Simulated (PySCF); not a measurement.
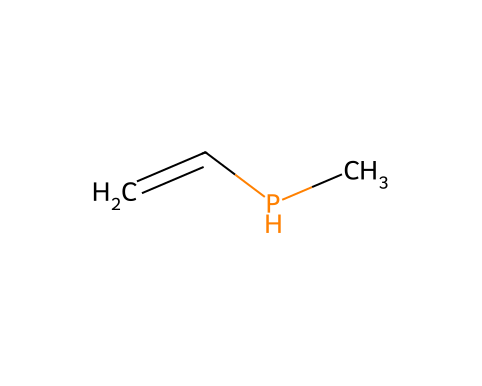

Figure drawn from computed geometries.

A structural formula.

Transcribe the drawing into SMILES.

C=CPC

What is the molecular formula?

C3H7P.

An optimisation with PBE0-D3(BJ)/def2-SVP gave a structure of which point group?

C1. Other conformers may differ.

The PBE0-D3(BJ)/def2-SVP geometry optimisation behind this (11 atoms in its input) took 12 s (wall time) on one thread of Arm Neoverse V2, with a peak memory of 0.39 GiB. The host was shared, so the time is rough.
